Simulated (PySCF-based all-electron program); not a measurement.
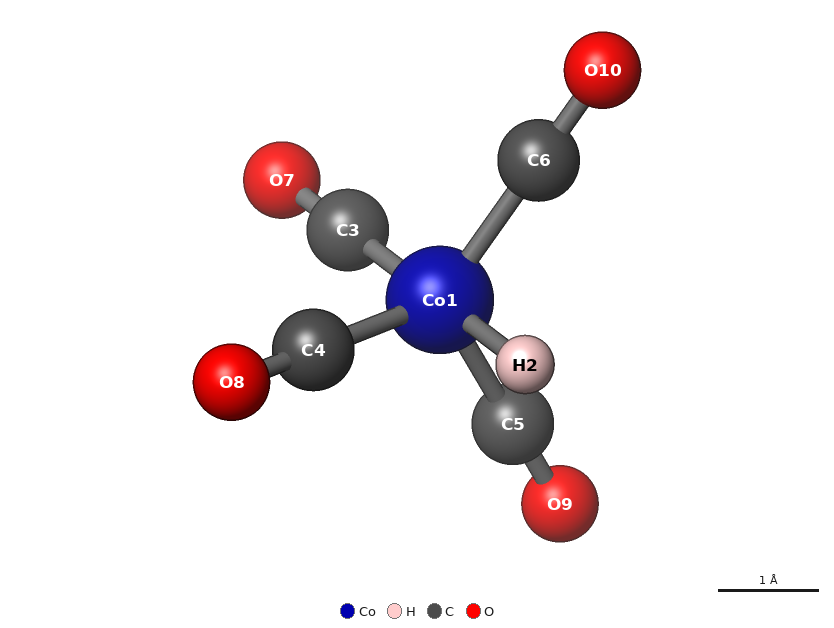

Figure drawn from computed geometries-based all-electron program.

The atoms are numbered. Charge 0, singlet. Geometry: a fixed input geometry, not necessarily a minimum.

Which atoms are bonded, and how long are the bonds?

```
  bond  length (Å)
Co1–H2       1.487
Co1–C3       1.607
Co1–C4       1.781
Co1–C5       1.781
Co1–C6       1.781
 C3–O7       1.150
 C4–O8       1.151
 C5–O9       1.151
C6–O10       1.151
```
